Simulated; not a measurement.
# C3HF4: geometry relaxation

C3HF4, multiplicity 2, computed with PBE0/def2-SVP, UKS.

Figures and captions count atoms from 1; the log counts them from 0 in places.

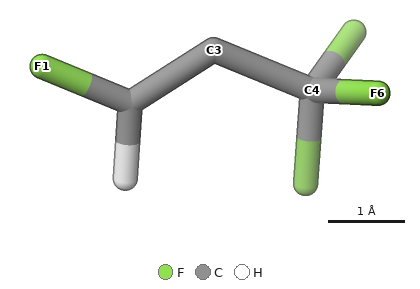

Fig. 1: The starting structure (stick view, seen at a tilt; atoms are numbered from 1 in the order of the input).

### Input
```yaml
crystal:
  periodic: [false, false, false]
  atoms:
    - symbol: F
      position_ang: [0.590290, -2.058840, 1.419150]
    - symbol: C
      position_ang: [0.552520, -1.156780, 0.448730]
    - symbol: C
      position_ang: [-0.245360, -0.108770, 0.511630]
    - symbol: C
      position_ang: [-0.289000, 0.902920, -0.574830]
    - symbol: F
      position_ang: [-1.519290, 1.000270, -1.099280]
    - symbol: F
      position_ang: [0.030820, 2.122030, -0.117010]
    - symbol: F
      position_ang: [0.551000, 0.620850, -1.578300]
    - symbol: H
      position_ang: [1.230340, -1.380110, -0.366320]
basis:
  gaussian: {orbitals: def2-SVP}
magnetization: {spin_polarized: true, initial_magnetization: 1}
hamiltonian: {xc: pbe0}
relax: {}
```

Run on 1 thread of Arm Neoverse V1, 24 GiB of memory available, shared host.

Run as:
```bash
dft run run.yaml --threads 1 --pin off --max-ram 3480MiB --events-out events.jsonl --progress --plain --runs-dir runs
```

### The program's output
```
The last accepted step is kept in runs//last_step.txt (removed where the run ends without a failure and the disk answers)
Functional definition: PBE0
  name "PBE0"
  parameter a = 0.25
  parameter kappa = 0.804
  parameter beta = 0.06672455060314922
  exchange = (1 - a)*pbe_x(kappa = kappa, mu = beta*pi^2/3) + a*exact_x
  correlation = pbe_c(beta = beta)
1121 factors; integrals over basis functions are off by at most 2.3e-4 eV
mean field evaluation 1: about -13963.9851 eV, gradient 2.8e1 eV
mean field evaluation 2: about -13963.5020 eV, gradient 3.3e1 eV
mean field evaluation 4: about -13966.8789 eV, gradient 1.3e0 eV
mean field evaluation 8: about -13966.9564 eV, gradient 1.6e-1 eV
mean field evaluation 16: about -13966.9576 eV, gradient 9.7e-4 eV
mean field -13966.95755645 eV, -513.2762230558 hartree, gradient 4.4e-5 eV, S^2 0.767454; 0 other end points of the search recorded, 0 dependent functions left out
the calculation of the forces begins
reference -13966.95757044 eV, -513.2762235698 hartree; 28, 27 occupied and 75, 76 virtual orbitals, 1121 factors
relax step   1: F+E_penalty+E_count = -13966.95755645 eV  Δ(F+E_penalty+E_count) = +0.000e0 eV  max|allowed force component| = 1.557e0 eV/Å  Δτ_max = 0.0000 Å  (35 SCF iters, accepted)
these checks for a lower state are left out or cut short: starts, cluster_reference, orbital_swaps, neighbouring_geometries, increment
1121 factors; integrals over basis functions are off by at most 2.5e-4 eV
mean field -13967.04126688 eV, -513.2792993574 hartree, gradient 2.3e-5 eV, S^2 0.766936; 0 other end points of the search recorded, 0 dependent functions left out
the calculation of the forces begins
reference -13967.04128107 eV, -513.2792998788 hartree; 28, 27 occupied and 75, 76 virtual orbitals, 1121 factors
relax step   2: F+E_penalty+E_count = -13967.04126688 eV  Δ(F+E_penalty+E_count) = -8.371e-2 eV  max|allowed force component| = 7.711e-1 eV/Å  Δτ_max = 0.0546 Å  (38 SCF iters, accepted)
these checks for a lower state are left out or cut short: starts, cluster_reference, orbital_swaps, neighbouring_geometries, increment
1121 factors; integrals over basis functions are off by at most 2.6e-4 eV
mean field evaluation 32: about -13967.0758 eV, gradient 2.1e-4 eV
mean field -13967.07578579 eV, -513.2805679038 hartree, gradient 1.6e-5 eV, S^2 0.765786; 0 other end points of the search recorded, 0 dependent functions left out
the calculation of the forces begins
reference -13967.07580018 eV, -513.2805684325 hartree; 28, 27 occupied and 75, 76 virtual orbitals, 1121 factors
relax step   3: F+E_penalty+E_count = -13967.07578579 eV  Δ(F+E_penalty+E_count) = -3.452e-2 eV  max|allowed force component| = 1.520e-1 eV/Å  Δτ_max = 0.0658 Å  (39 SCF iters, accepted)
these checks for a lower state are left out or cut short: starts, cluster_reference, orbital_swaps, neighbouring_geometries, increment
1121 factors; integrals over basis functions are off by at most 2.6e-4 eV
mean field -13967.07895962 eV, -513.2806845399 hartree, gradient 2.2e-5 eV, S^2 0.765316; 0 other end points of the search recorded, 0 dependent functions left out
the calculation of the forces begins
reference -13967.07897401 eV, -513.2806850689 hartree; 28, 27 occupied and 75, 76 virtual orbitals, 1121 factors
relax step   4: F+E_penalty+E_count = -13967.07895962 eV  Δ(F+E_penalty+E_count) = -3.174e-3 eV  max|allowed force component| = 3.957e-2 eV/Å  Δτ_max = 0.0321 Å  (38 SCF iters, accepted)
these checks for a lower state are left out or cut short: starts, cluster_reference, orbital_swaps, neighbouring_geometries, increment
1121 factors; integrals over basis functions are off by at most 2.6e-4 eV
mean field -13967.07943582 eV, -513.2807020398 hartree, gradient 1.1e-5 eV, S^2 0.765295; 0 other end points of the search recorded, 0 dependent functions left out
the calculation of the forces begins
reference -13967.07945018 eV, -513.2807025676 hartree; 28, 27 occupied and 75, 76 virtual orbitals, 1121 factors
relax step   5: F+E_penalty+E_count = -13967.07943582 eV  Δ(F+E_penalty+E_count) = -4.762e-4 eV  max|allowed force component| = 4.517e-2 eV/Å  Δτ_max = 0.0162 Å  (40 SCF iters, accepted)
these checks for a lower state are left out or cut short: starts, cluster_reference, orbital_swaps, neighbouring_geometries, increment
1121 factors; integrals over basis functions are off by at most 2.6e-4 eV
mean field -13967.07947830 eV, -513.2807036009 hartree, gradient 1.1e-5 eV, S^2 0.765298; 0 other end points of the search recorded, 0 dependent functions left out
the calculation of the forces begins
reference -13967.07949264 eV, -513.2807041282 hartree; 28, 27 occupied and 75, 76 virtual orbitals, 1121 factors
relax step   6: F+E_penalty+E_count = -13967.07947830 eV  Δ(F+E_penalty+E_count) = -4.248e-5 eV  max|allowed force component| = 3.494e-2 eV/Å  Δτ_max = 0.0081 Å  (32 SCF iters, accepted)
these checks for a lower state are left out or cut short: starts, cluster_reference, orbital_swaps, neighbouring_geometries, increment
1121 factors; integrals over basis functions are off by at most 2.6e-4 eV
mean field -13967.07953025 eV, -513.2807055102 hartree, gradient 2.6e-5 eV, S^2 0.765273; 0 other end points of the search recorded, 0 dependent functions left out
the calculation of the forces begins
reference -13967.07954460 eV, -513.2807060376 hartree; 28, 27 occupied and 75, 76 virtual orbitals, 1121 factors
relax step   7: F+E_penalty+E_count = -13967.07953025 eV  Δ(F+E_penalty+E_count) = -5.195e-5 eV  max|allowed force component| = 1.303e-2 eV/Å  Δτ_max = 0.0032 Å  (30 SCF iters, accepted)
these checks for a lower state are left out or cut short: starts, cluster_reference, orbital_swaps, neighbouring_geometries, increment
1121 factors; integrals over basis functions are off by at most 2.6e-4 eV
mean field evaluation 64: about -13967.0795 eV, gradient 2.3e-5 eV
mean field -13967.07953374 eV, -513.2807056385 hartree, gradient 3.1e-5 eV, S^2 0.765285; 0 other end points of the search recorded, 0 dependent functions left out
the calculation of the forces begins
reference -13967.07954810 eV, -513.2807061660 hartree; 28, 27 occupied and 75, 76 virtual orbitals, 1121 factors
relax step   8: F+E_penalty+E_count = -13967.07953374 eV  Δ(F+E_penalty+E_count) = -3.492e-6 eV  max|allowed force component| = 9.160e-4 eV/Å  Δτ_max = 0.0004 Å  (27 SCF iters, accepted)
```

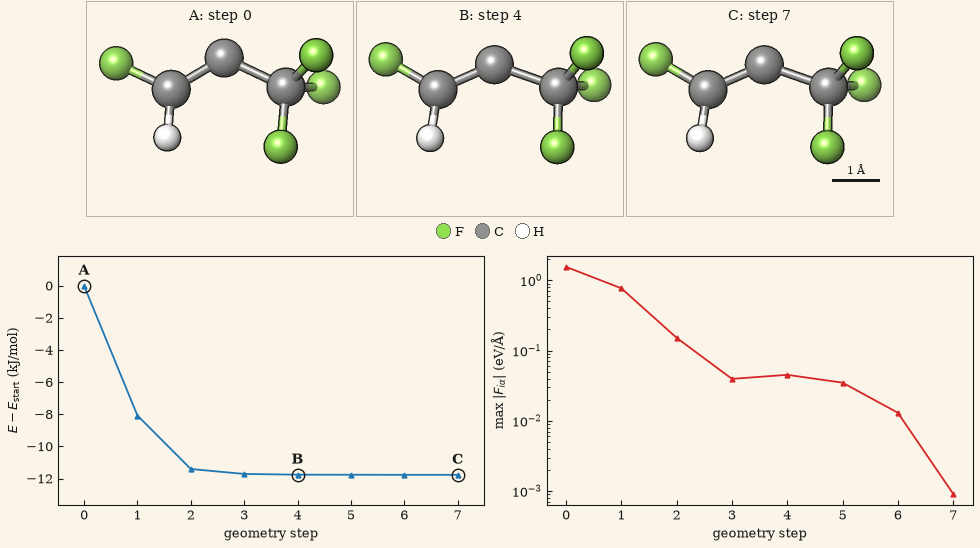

Fig. 2: Frames of the relaxation (ball-and-stick view, seen at a tilt) above the curves, on which the letters mark them (the first geometry is step 0 here and step 1 in the log).

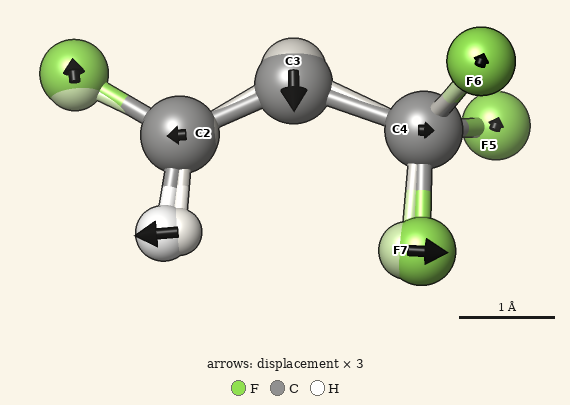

Fig. 3: Start (faint) and end (solid) with the displacements as black arrows, magnified 3 times (ball-and-stick view, seen at a tilt). The two geometries are laid on each other by the best rigid fit. After 7 geometry steps the energy has fallen by 11.8 kJ/mol. Largest force component: 1.6 eV/Å at the start, 0.00092 eV/Å at the end. The largest moves after the best rigid fit, 0.16 Å, are those of C3 and H8. By element the largest moves are H 0.16 Å, C 0.15 Å, F 0.14 Å. Among the contacts that change: C2–H8 1.083 → 1.099 Å, C3–C4 1.485 → 1.474 Å, C4–F5 1.341 → 1.332 Å, F1–C2 1.325 → 1.319 Å. Among the angles that change: C2–C3–C4 121.6° → 135.0°, C3–C2–H8 125.3° → 122.6°, C3–C4–F7 112.7° → 110.3°. (Atoms are counted from 1 in the order of the input.)

```
1121 factors; integrals over basis functions are off by at most 2.6e-4 eV
mean field -13967.07953374 eV, -513.2807056385 hartree, gradient 3.1e-5 eV, S^2 0.765285; 1 other end points of the search recorded, 0 dependent functions left out
the calculation of the forces begins
reference -13967.07954810 eV, -513.2807061660 hartree; 28, 27 occupied and 75, 76 virtual orbitals, 1121 factors
Total energy: -13967.07954810 eV, -513.2807061660 hartree
Atom 0 at     0.539113    -2.053192     1.493284 Å, force    -0.000030     0.000846    -0.000916 eV/Å
Atom 1 at     0.579462    -1.216496     0.474441 Å, force     0.000191    -0.000548     0.000427 eV/Å
Atom 2 at    -0.154201    -0.128536     0.389984 Å, force     0.000224    -0.000355     0.000370 eV/Å
Atom 3 at    -0.306773     0.951317    -0.602125 Å, force    -0.000409     0.000043     0.000012 eV/Å
Atom 4 at    -1.552223     1.020888    -1.068331 Å, force     0.000066     0.000073     0.000010 eV/Å
Atom 5 at    -0.003507     2.141310    -0.087075 Å, force     0.000043    -0.000254    -0.000054 eV/Å
Atom 6 at     0.508218     0.740387    -1.647605 Å, force     0.000239     0.000105    -0.000181 eV/Å
Atom 7 at     1.291232    -1.514108    -0.308804 Å, force    -0.000325     0.000091     0.000331 eV/Å
Dipole moment:     0.189030    -0.221042    -0.045867 e Å
```

### Trajectory as extended XYZ (Å, eV, eV/Å), 8 frames, from step=1 to step=8
```
8
Properties=species:S:1:pos:R:3:forces:R:3 step=1 energy=-13966.95756
F     0.5903   -2.0588    1.4191    0.1401  -0.0289  -0.1882
C     0.5525   -1.1568    0.4487   -0.5851  -0.5546   1.5570
C    -0.2454   -0.1088    0.5116    0.8178   0.0850  -1.3880
C    -0.2890    0.9029   -0.5748   -0.8580   0.9296   0.2923
F    -1.5193    1.0003   -1.0993    0.2285  -0.0832   0.0327
F     0.0308    2.1220   -0.1170    0.0322  -0.2252  -0.0916
F     0.5510    0.6209   -1.5783   -0.0223  -0.1643   0.2227
H     1.2303   -1.3801   -0.3663    0.2468   0.0416  -0.4370
8
Properties=species:S:1:pos:R:3:forces:R:3 step=2 energy=-13967.04127
F     0.5814   -2.0689    1.4446    0.0410   0.0828  -0.1593
C     0.5633   -1.1828    0.4615   -0.4057  -0.1142   0.7711
C    -0.2156   -0.1144    0.4711    0.5192  -0.0737  -0.7356
C    -0.3031    0.9290   -0.5823   -0.4075   0.3414   0.2531
F    -1.5337    1.0156   -1.0993    0.1932  -0.0195   0.1194
F     0.0199    2.1398   -0.1149   -0.0715  -0.2109  -0.0482
F     0.5352    0.6500   -1.5866    0.0678  -0.0549  -0.0443
H     1.2540   -1.4267   -0.3504    0.0635   0.0490  -0.1563
8
Properties=species:S:1:pos:R:3:forces:R:3 step=3 energy=-13967.07579
F     0.5592   -2.0652    1.4753   -0.0127   0.0203  -0.0026
C     0.5721   -1.2068    0.4750   -0.0822   0.1005   0.0140
C    -0.1766   -0.1226    0.4188    0.1329  -0.0697  -0.1301
C    -0.3076    0.9468   -0.5957   -0.0230  -0.1013   0.1520
F    -1.5447    1.0235   -1.0805   -0.0066  -0.0159  -0.0193
F     0.0020    2.1427   -0.1004    0.0249   0.0069   0.0006
F     0.5214    0.6995   -1.6214   -0.0048   0.0522  -0.0521
H     1.2754   -1.4764   -0.3274   -0.0285   0.0069   0.0375
8
Properties=species:S:1:pos:R:3:forces:R:3 step=4 energy=-13967.07896
F     0.5482   -2.0596    1.4867   -0.0115   0.0035   0.0118
C     0.5755   -1.2134    0.4766    0.0176   0.0162  -0.0396
C    -0.1624   -0.1271    0.4013   -0.0070   0.0307  -0.0253
C    -0.3072    0.9489   -0.5987    0.0230  -0.0171  -0.0174
F    -1.5487    1.0218   -1.0740   -0.0055  -0.0131   0.0150
F    -0.0007    2.1418   -0.0931    0.0003  -0.0094   0.0187
F     0.5135    0.7254   -1.6385   -0.0139   0.0048   0.0165
H     1.2830   -1.4962   -0.3165   -0.0030  -0.0156   0.0202
8
Properties=species:S:1:pos:R:3:forces:R:3 step=5 energy=-13967.07944
F     0.5401   -2.0543    1.4919    0.0006   0.0017   0.0124
C     0.5792   -1.2150    0.4758   -0.0161   0.0165  -0.0371
C    -0.1552   -0.1272    0.3913    0.0176  -0.0452   0.0314
C    -0.3064    0.9508   -0.6020    0.0086  -0.0091   0.0014
F    -1.5515    1.0192   -1.0686   -0.0043   0.0118  -0.0128
F    -0.0030    2.1406   -0.0871   -0.0005   0.0170  -0.0108
F     0.5099    0.7378   -1.6465   -0.0111   0.0109   0.0044
H     1.2883   -1.5104   -0.3109    0.0053  -0.0037   0.0110
8
Properties=species:S:1:pos:R:3:forces:R:3 step=6 energy=-13967.07948
F     0.5389   -2.0534    1.4944   -0.0020   0.0024   0.0003
C     0.5799   -1.2176    0.4748   -0.0018   0.0044  -0.0024
C    -0.1530   -0.1291    0.3894   -0.0020   0.0313  -0.0315
C    -0.3068    0.9524   -0.6031    0.0049  -0.0349   0.0307
F    -1.5528    1.0211   -1.0681    0.0079  -0.0005   0.0001
F    -0.0044    2.1421   -0.0867    0.0003  -0.0068  -0.0045
F     0.5078    0.7431   -1.6492   -0.0069   0.0009   0.0101
H     1.2917   -1.5171   -0.3077   -0.0003   0.0030  -0.0027
8
Properties=species:S:1:pos:R:3:forces:R:3 step=7 energy=-13967.07953
F     0.5388   -2.0530    1.4931    0.0010  -0.0027   0.0018
C     0.5795   -1.2164    0.4743    0.0039  -0.0060   0.0015
C    -0.1541   -0.1286    0.3899   -0.0032   0.0011   0.0017
C    -0.3067    0.9511   -0.6020   -0.0032   0.0130  -0.0080
F    -1.5522    1.0210   -1.0682   -0.0005  -0.0023   0.0015
F    -0.0034    2.1412   -0.0871    0.0007  -0.0010   0.0018
F     0.5080    0.7404   -1.6477    0.0020  -0.0026  -0.0001
H     1.2916   -1.5141   -0.3086   -0.0006   0.0006  -0.0003
8
Properties=species:S:1:pos:R:3:forces:R:3 step=8 energy=-13967.07953
F     0.5391   -2.0532    1.4933    0.0000   0.0008  -0.0009
C     0.5795   -1.2165    0.4744    0.0002  -0.0005   0.0004
C    -0.1542   -0.1285    0.3900    0.0002  -0.0004   0.0004
C    -0.3068    0.9513   -0.6021   -0.0004   0.0000   0.0000
F    -1.5522    1.0209   -1.0683    0.0001   0.0001   0.0000
F    -0.0035    2.1413   -0.0871    0.0000  -0.0003  -0.0001
F     0.5082    0.7404   -1.6476    0.0002   0.0001  -0.0002
H     1.2912   -1.5141   -0.3088   -0.0003   0.0001   0.0003
```

### Summary

```json
{"quantity": "outcome", "value": "converged"}
{"quantity": "total energy", "value": "−513.280706 hartree"}
{"quantity": "basis functions", "value": "103"}
{"quantity": "largest force", "value": "0.001 eV/Å"}
{"quantity": "⟨S²⟩", "value": "0.765"}
{"quantity": "SCF solution under orbital rotations", "value": "stable"}
{"quantity": "dipole moment", "value": "1.41 D"}
{"quantity": "wall time", "value": "66 s"}
{"quantity": "peak memory", "value": "0.31 GiB"}
```
